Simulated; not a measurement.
```xyz
5

F     0.9986   -0.7423    0.9352
C    -0.1154   -0.0395    1.2371
F     0.0905    1.2562    0.9130
H    -0.9468   -0.4238    0.6398
H    -0.2943   -0.1088    2.3137
```

Geometry: PBE0-D4/def2-TZVP.

These are results of an electronic-structure code, RKS PBE0-D4/def2-TZVPPD, not measurements.

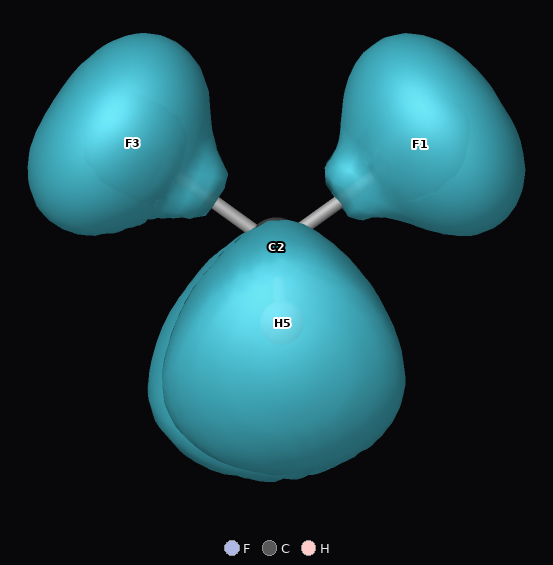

CH2F2. Isosurface of the ELF at 0.75 (cyan), seen across its widest extent. Core shells and regions of very low density are left out.

Describe the localisation domains.

The ELF exceeds this value in two regions around hydrogen nuclei and two regions on F in which the atom's valence shell and bonds are merged.

Values along some short contacts:
C–F (1.35 Å): the ELF peaks at about 0.85 between the atoms; a shared but strongly polarised pair. C–H (1.09 Å): the ELF climbs to about 1 towards the hydrogen, as it does in any bond to H: an ordinary covalent bond to hydrogen.

Cost: the PBE0-D4/def2-TZVPPD run behind this (5 atoms in its input) took 0.55 s of wall time on 4 threads of Intel Xeon Platinum 8581C. The host was shared, so the time is rough. The program was a development build.
